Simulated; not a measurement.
## Lattice dynamics of NbRu3C (Pm-3m)

Task: relax NbRu3C (Pm-3m), then find its harmonic phonons.

Program: an electronic-structure code. Level of theory: DFT PBEsol, scalar-relativistic, plane waves, PAW; PAW set soft_1. Results are calculated unless marked as measured.

## 1. The starting structure

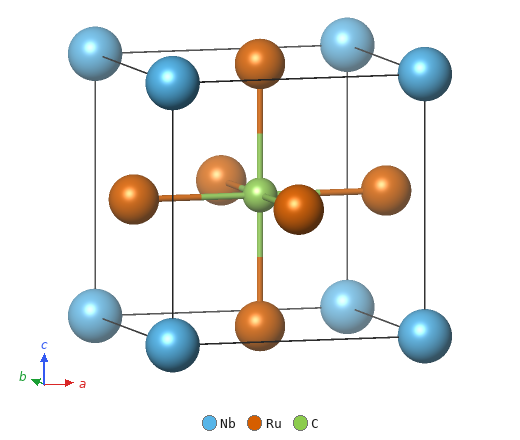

Start, viewed slightly off an axis; niobium blue, ruthenium orange, carbon green. Some periodic images of atoms are drawn too.

## 2. Rough relaxation

The start is far from rest, so a relaxation with loose tolerances brings it close first.

input.yaml reads:

```yaml
crystal:
  lattice:
    - [4.065138, 0.0, 0.0]
    - [0.0, 4.065138, 0.0]
    - [0.0, 0.0, 4.065138]
  atoms:
    - { symbol: Nb, position: [0.0, 0.0, 0.0] }
    - { symbol: Ru, position: [0.0, 0.5, 0.5] }
    - { symbol: Ru, position: [0.5, 0.0, 0.5] }
    - { symbol: Ru, position: [0.5, 0.5, 0.0] }
    - { symbol: C, position: [0.5, 0.5, 0.5] }
kpoints:
  mp_grid: { grid: [6, 6, 6] }
hamiltonian:
  xc: pbesol
  pseudopotentials: { kind: paw, paw: { folder: soft_1 }, xc_functional: pbe }
scf:
  occupations: { method: gaussian, width: 0.1 }
output:
  forces: true
  stress: true
  eigenvalues: true
relax:
  adjacent_minimum: "off"
  f_tol: 0.05
  max_steps: 80
  cell: { stress_tol: 0.5 }
```

On the command line:

```bash
> dft run input.yaml --threads 4 --pin off --max-ram 10240MiB --backend cpu --events-out ev --progress --plain --runs-dir out
```

Numbers of over 12 decimals in the logs are rounded to 6 here.

Log:

```text
The last accepted step is kept in <dir> (removed where the run ends without a failure and the disk answers)
Engine: dft, aarch64-unknown-linux-gnu
Pseudopotentials: kind: paw
Pseudopotential: Nb, paw, valence charge 13, recommended cutoff 420 eV (normal), soft_1/Nb.paw
Pseudopotential: Ru, paw, valence charge 16, recommended cutoff 420 eV (normal), soft_1/Ru.paw
[...]
F+E_penalty+E_count = -22192.11042575 eV   max|allowed force component| = 2.577e-29 eV/Å   (the final SCF, on the basis selected at the relaxed cell)
  cell:  # Å, volume = 64.4645 Å³
    - [4.009654, 0, 0]
    - [0, 4.009654, 0]
    - [0, 0, 4.009654]
  atoms:
    - { symbol: Nb, position: [0, 0, 0] }
    - { symbol: Ru, position: [0, 0.5, 0.5] }
    - { symbol: Ru, position: [0.5, 0, 0.5] }
    - { symbol: Ru, position: [0.5, 0.5, 0] }
    - { symbol: C, position: [0.5, 0.5, 0.5] }
[key lines of the parts left out:]
SCF converged after 6 iterations
Free energy (F): -22192.110426 eV
Fermi energy:    21.497619 eV
P = ⅓ Tr σ = -0.0821 GPa (-0.821 kbar)
```

It took 5 s on 4 threads of Arm Neoverse V1, shared host; peak memory 0.41 GiB; 18 s of CPU time.

Relaxation path:

```tsv
step	energy less that of the first step (eV)	largest force component (eV/Å)	pressure (GPa)	volume (Å³)
1	0.0000	0.0000	-11.65	67.18
2	-0.0653	0.0000	8.67	62.78
3	-0.1065	0.0000	-0.60	64.58
4	-0.1069	0.0000	-0.03	64.46
5*	-0.1031	0.0000	-0.08	64.46
```

Relaxation steps marked * repeat the geometry before them on a plane-wave basis chosen anew for their cell, so energy and pressure can jump there.

Forces are held to the 48 operations that the run works with; a distortion that breaks them can't arise in this run.

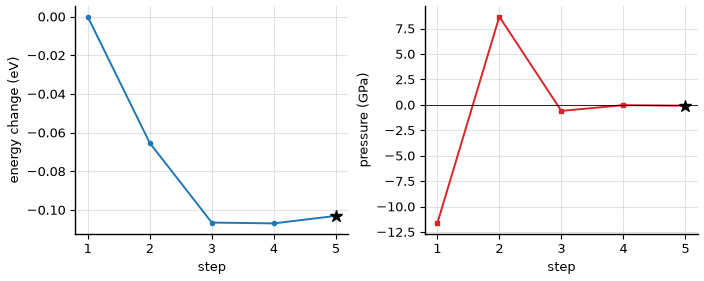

Energy and pressure along the relaxation. Stars mark steps on a basis chosen anew.

```tsv
conventional cell, symmetrised	before	after	change
a (Å)	4.065	4.010	-1.4 %
b (Å)	4.065	4.010	-1.4 %
c (Å)	4.065	4.010	-1.4 %
volume (Å³/atom)	13.44	12.89	-4.0 %
```

Final coordinates:

```cif
data_structure
_symmetry_space_group_name_H-M 'P 1'
_symmetry_Int_Tables_number 1
_cell_length_a 4.0097
_cell_length_b 4.0097
_cell_length_c 4.0097
_cell_angle_alpha 90.000
_cell_angle_beta 90.000
_cell_angle_gamma 90.000
_cell_volume 64.46
loop_
_atom_site_label
_atom_site_type_symbol
_atom_site_fract_x
_atom_site_fract_y
_atom_site_fract_z
_atom_site_occupancy
Nb1 Nb 0.00000 0.00000 0.00000 1
Ru2 Ru 0.00000 0.50000 0.50000 1
Ru3 Ru 0.50000 0.00000 0.50000 1
Ru4 Ru 0.50000 0.50000 0.00000 1
C5 C 0.50000 0.50000 0.50000 1
```

This step gave:

```yaml
pressure: -0.08211 GPa
volume_per_atom: 12.89 Å³
gap_on_the_k_mesh: 0 eV
```

In this step the volume went from 13.44 to 12.89 Å³/atom.

## 3. Bringing the structure to rest

Harmonic phonons are second derivatives at a point where the forces vanish, and they are wanted at zero stress, so atoms and cell are relaxed first.

input.yaml, the sections that differ from step 2:

```yaml
crystal:
  lattice:
    - [4.0096535082, 0.0, 0.0]
    - [0.0, 4.0096535082, 0.0]
    - [0.0, 0.0, 4.0096535082]
  atoms:
    - { symbol: Nb, position: [0.0, 0.0, 0.0] }
    - { symbol: Ru, position: [0.0, 0.5, 0.5] }
    - { symbol: Ru, position: [0.5, 0.0, 0.5] }
    - { symbol: Ru, position: [0.5, 0.5, 0.0] }
    - { symbol: C, position: [0.5, 0.5, 0.5] }
kpoints:
  mp_grid: { grid: [10, 10, 10] }
relax:
  adjacent_minimum: "off"
  f_tol: 0.005
  max_steps: 80
  cell: { stress_tol: 0.05 }
# hamiltonian, scf, output: as in step 2
```

Log:

```text
[...]
Crystal: 5 atoms, lattice volume = 64.464 Å³
Basis set: ecut = 420 eV, 1237 PW (Γ), exchange–correlation on 54×54×54 points (8 copies of the dense FFT grid, shifted against one another)
Bands: 39, of which v1, the nominal top of the filled ones, is band 33 counted from 1 (32 counted from 0)
Symmetry: 48 space group operations
[...]
k-points: 56 of 1000
[...]
--- Relaxed structure (3 steps of the walk, 3 accepted, 1 SCFs on fresh bases) ---
[...]
cell:  # Å, volume = 64.4436 Å³
    - [4.009220, 0, 0]
    - [0, 4.009220, 0.0]
    - [0, 0.0, 4.009220]
  atoms:
    - { symbol: Nb, position: [0, 0, 0] }
    - { symbol: Ru, position: [0, 0.5, 0.5] }
    - { symbol: Ru, position: [0.5, 0, 0.5] }
    - { symbol: Ru, position: [0.5, 0.5, 0] }
    - { symbol: C, position: [0.5, 0.5, 0.5] }
[key lines of the parts left out:]
SCF converged after 7 iterations
Free energy (F): -22192.112007 eV
Fermi energy:    21.499261 eV
P = ⅓ Tr σ = -0.0006 GPa (-0.006 kbar)
```

Wall time 9.1 s (4 threads); peak memory 0.46 GiB; 34 s of CPU time.

Little changed from the start: no atom moved by 0.005 Å and no cell edge by 0.1 %.

Numbers from this step:

| Property | Result |
| --- | --- |
| pressure | -5.54e-4 GPa |

In this step the volume went from 12.89 to 12.89 Å³/atom.

## 4. Relaxing to small forces for the phonons

Phonons need a cell at rest on their own settings, so the relaxation is repeated with tight tolerances on forces and stress on the k mesh and occupations of the first response run.

input.yaml, the sections that differ from step 3:

```yaml
crystal:
  lattice:
    - [4.0092197668, 0.0, 0.0]
    - [0.0, 4.0092197668, 0.0]
    - [0.0, 0.0, 4.0092197668]
  atoms:
    - { symbol: Nb, position: [0.0, 0.0, 0.0] }
    - { symbol: Ru, position: [0.0, 0.5, 0.5] }
    - { symbol: Ru, position: [0.5, 0.0, 0.5] }
    - { symbol: Ru, position: [0.5, 0.5, 0.0] }
    - { symbol: C, position: [0.5, 0.5, 0.5] }
kpoints:
  mp_grid: { grid: [12, 12, 12] }
scf:
  occupations: { method: methfessel_paxton, width: 0.2 }
relax:
  adjacent_minimum: "off"
  f_tol: 0.001
  max_steps: 60
  cell: { stress_tol: 0.01 }
# hamiltonian, output: as in step 3
```

Log:

```text
[...]
Crystal: 5 atoms, lattice volume = 64.444 Å³
Basis set: ecut = 420 eV, 1237 PW (Γ), exchange–correlation on 54×54×54 points (8 copies of the dense FFT grid, shifted against one another)
Bands: 39, of which v1, the nominal top of the filled ones, is band 33 counted from 1 (32 counted from 0)
Symmetry: 48 space group operations
[...]
k-points: 84 of 1728
[...]
--- Relaxed structure (3 steps of the walk, 3 accepted, 1 SCFs on fresh bases) ---
[...]
cell:  # Å, volume = 64.4359 Å³
    - [4.009060, 0, 0.0]
    - [0, 4.009060, 0.0]
    - [0.0, 0.0, 4.009060]
  atoms:
    - { symbol: Nb, position: [0, 0, 0] }
    - { symbol: Ru, position: [0, 0.5, 0.5] }
    - { symbol: Ru, position: [0.5, 0, 0.5] }
    - { symbol: Ru, position: [0.5, 0.5, 0] }
    - { symbol: C, position: [0.5, 0.5, 0.5] }
[key lines of the parts left out:]
SCF converged after 5 iterations
Free energy (F): -22192.104101 eV
Fermi energy:    21.499911 eV
P = ⅓ Tr σ = -0.0003 GPa (-0.003 kbar)
```

Elapsed: 12 s, on 4 threads; peak memory 0.5 GiB.

Little changed from the start: no atom moved by 0.005 Å and no cell edge by 0.1 %.

Numbers from this step:

| Property | Result |
| --- | --- |
| pressure | -2.92e-4 GPa |

The forces vanish by symmetry and the pressure is 0.000 GPa, within the tolerances set. The cell now holds 12.89 Å³/atom.

## 5. Zone-centre response

The zone centre comes first: it holds the modes that light can see, as far as symmetry allows. No field response is asked, since the mesh shows no gap.

input.yaml, the sections that differ from step 4:

```yaml
crystal:
  lattice:
    - [4.0090600133, 0.0, 0.0]
    - [0.0, 4.0090600133, 0.0]
    - [0.0, 0.0, 4.0090600133]
  atoms:
    - { symbol: Nb, position: [0.0, 0.0, 0.0] }
    - { symbol: Ru, position: [0.0, 0.5, 0.5] }
    - { symbol: Ru, position: [0.5, 0.0, 0.5] }
    - { symbol: Ru, position: [0.5, 0.5, 0.0] }
    - { symbol: C, position: [0.5, 0.5, 0.5] }
output:
  eigenvalues: true
phonons:
  method: dfpt
# kpoints, hamiltonian, scf: as in step 4
# relax: removed
```

Log:

```text
zone centre: on kpoints.mp_grid the ground state, and the responses unless they are solved on pairs of k-points, stand on 343 of the mesh's 1728 k-points, reduced under 8 symmetry operations, with k and −k counted as one. Each operation leaves every solved displacement unchanged or reverses it
[...]
Crystal: 5 atoms, lattice volume = 64.436 Å³
Basis set: ecut = 420 eV, 1237 PW (Γ), exchange–correlation on 54×54×54 points (8 copies of the dense FFT grid, shifted against one another)
Bands: 39, of which v1, the nominal top of the filled ones, is band 33 counted from 1 (32 counted from 0)
Symmetry: 48 space group operations
k-points: 343 of 1728 (irreducible under 8 space group operations)
[...]
SCF iter   1: F=—  HF=-22197.418435 eV  |F-HF|=—  |Δ(HF+E_count)|=         —  Δρ=1.85e-1  dr2=3.02e1  ethr=3.10e-3  ⟨swp⟩=5.0  Hψ=44314  notcnv=0
[...]
SCF iter  11: F=-22192.104101 eV  HF=-22192.104101 eV  |F-HF|=3.64e-12  |Δ(HF+E_count)|=    0.00e0  S|Δr|=    0.00e0  Δρ=7.18e-8  dr2=2.44e-12  ethr=1.00e-12  ⟨swp⟩=6.1  Hψ=56283  notcnv=0
SCF 1 converged in 11 iterations: F = -22192.104101 eV  dr2 = 2.44e-12
[...]
DFPT response loops at Γ: preconditioner auto → Kerker (q_TF=auto, 2.732 Å⁻¹) (partly filled bands, converged f_vac=0.000); β = 1.00, the filter's whole step (`scf.mixing.beta` (0.50) is not read by the response loops under this deck's `scf.mixing.preconditioner`; to damp them name `kerker` or `kerker_dos`, under which they read `scf.mixing.beta`, and type it under 1.00, their step now; both keys bind the ground state too); Broyden in place of MSR1
SCF converged after 11 iterations
[...]
Free energy (F): -22192.104101 eV
[...]
Internal energy: -22192.102814 eV  (E = F + TS)
E sigma→0 (E₀):  -22192.103779 eV
Entropy (-TS):   -0.001286 eV (-0.257 meV/atom)
Fermi energy:    21.499911 eV
[...]
--- Band table (eV; the first three rows and the last of 343) ---
  k-point 0: bands = [... 29 lower, 20.0306, 20.0306, 22.1682, 22.2019, 22.2019, 22.2019, 23.4446, 23.4446, ... 2 higher]
  k-point 1: bands = [... 29 lower, 20.0396, 20.2796, 22.0912, 22.2021, 22.2116, 22.2116, 23.3955, 23.4302, ... 2 higher]
  k-point 2: bands = [... 29 lower, 20.0623, 20.4963, 21.8595, 22.2028, 22.2424, 22.2424, 23.2700, 23.3410, ... 2 higher]
  k-point 342: bands = [... 29 lower, 21.6699, 21.6699, 21.6699, 21.9482, 21.9482, 21.9482, 22.7418, 22.7418, ... 2 higher]
--- Phonons (Γ-DFPT): 4 representative perturbations + reference, on 343 of 1728 k-points (Σ response iterations 14) ---
  k mesh reduced under 8 symmetry operations, with k and −k counted as one. Each operation leaves every solved displacement unchanged or reverses it
  ASR residual: 3.408e-5 → 0.000e0 eV/Å²; symmetrization residual: 4.259e-6 eV/Å²
  ASR residual per site (eV/Å²): 2.16e-5 2.76e-5 2.76e-5 2.76e-5 3.41e-5
  Γ frequencies (cm⁻¹): 0.00 0.00 0.00 70.51 70.51 70.51 94.83 94.83 94.83 140.09 140.09 140.09 568.45 568.45 568.45
  non-analytic LO–TO correction: not included (Born effective charges unavailable; polar crystals: no LO–TO splitting at Γ)
```

The job ended after 2.5 min (4 threads; peak memory 2.7 GiB).

This step gave:

* sum-rule residual before enforcement: 3.41e-5 eV/Å²
* point group: m-3m
* highest optical mode at the zone centre (no LO-TO term): 568.5 cm⁻¹
* lowest optical zone-centre mode: 70.51 cm⁻¹

Patterns of degenerate modes are one choice out of their space. Modes at Γ, with each element's share of the kinetic energy:

```tsv
mode	frequency (cm⁻¹)	symmetry	Nb %	Ru %	C %
1	0.0	acoustic	23	74	3
2	0.0	acoustic	23	74	3
3	0.0	acoustic	23	74	3
4	70.5	T2u	0	100	0
5	70.5	T2u	0	100	0
6	70.5	T2u	0	100	0
7	94.8	T1u	19	75	5
8	94.8	T1u	19	75	5
9	94.8	T1u	19	75	5
10	140.1	T1u	58	37	5
11	140.1	T1u	58	37	5
12	140.1	T1u	58	37	5
13	568.5	T1u	0	13	87
14	568.5	T1u	0	13	87
15	568.5	T1u	0	13	87
```

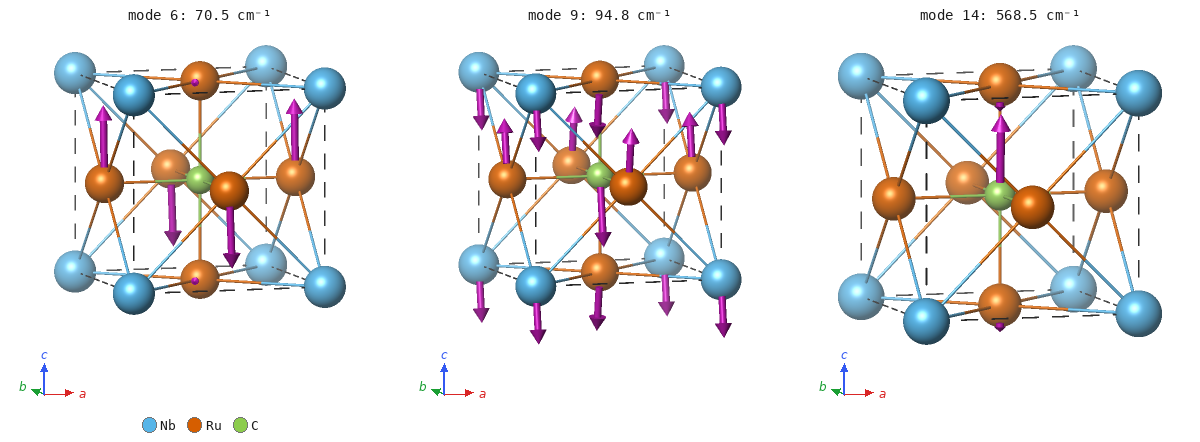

Displacement patterns of modes 6, 9 and 14 at Γ; arrows are exaggerated. Some periodic images of atoms are drawn too.

Before it was imposed, the acoustic sum rule was missed by 3.4e-5 eV/Å². Small misses are needed for a sound result but don't prove that mesh and cutoff are converged. The lowest optical mode is real, 70.5 cm⁻¹.

[end of part 1 of 2]

[Logs are printed without paths, hosts, clocks, repeated set-up lines and the standing remarks that a program may print on its own settings, such as how far it seeks lower states.]

[Hosts, paths, dates, database ids (printed as entryN), source tags and the programs' standing remarks are cut or masked in the printed files.]
